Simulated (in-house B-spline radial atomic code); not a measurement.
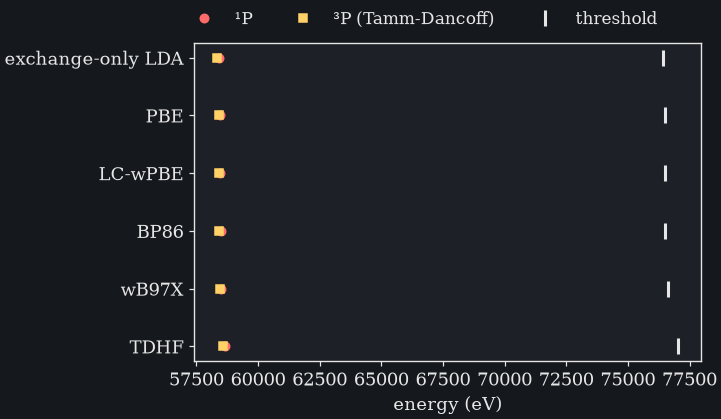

The closed-shell system Ta⁷¹⁺, 1s2. All runs are linear response, scalar-relativistic (spin-free X2C), without spin-orbit coupling, computed with an in-house B-spline radial code. The plot shows the lowest ¹P (full response) and ³P (Tamm-Dancoff) excitations, 1s→2p, by BP86, LC-wPBE, PBE, TDHF, exchange-only LDA and wB97X, with each method's ionisation threshold.

> How do the methods compare?

The ¹P energy runs from 58.41 keV (exchange-only LDA) to 58.66 keV (TDHF), the ³P energy from 58.35 keV (exchange-only LDA) to 58.59 keV (TDHF). The gap between the two (full singlet less Tamm-Dancoff triplet) is smallest for BP86 (65.6 eV) and largest for TDHF (68.7 eV). The thresholds spread from 76.43 keV to 77.04 keV.

Timing: 6 timed runs behind this took 0.1 to 0.3 s of wall time each (median 0.2 s), on one thread of Arm Neoverse N1. The hosts were shared with other jobs.
